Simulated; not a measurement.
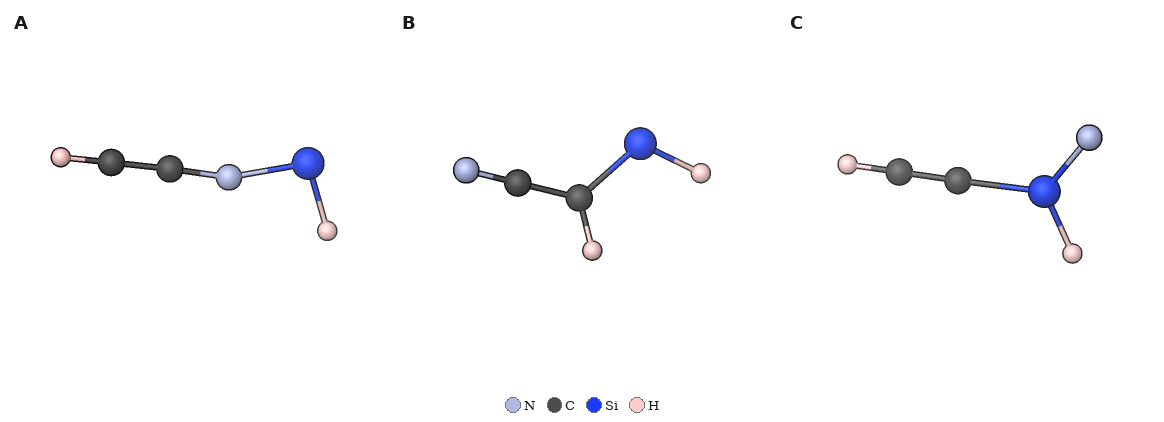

3 stationary structures of one formula. State: neutral, doublet. Geometries: PBE-D4/def2-SVP. Electronic energies: PBE-D4/def2-SVP, without zero-point energy. No frequency run is at hand to confirm each as a minimum.

Question: Which structure is the most stable?

Answer: B is lowest; A lies 0.148 eV above it, C lies 1.797 eV above it (Cs).

Run times: 3 timed runs behind this (inputs of 6 atoms) took 12 to 34 s of wall time each, on 2 threads of Arm Neoverse V1 or Arm Neoverse V2. The hosts were shared with other jobs. The program was a development build.
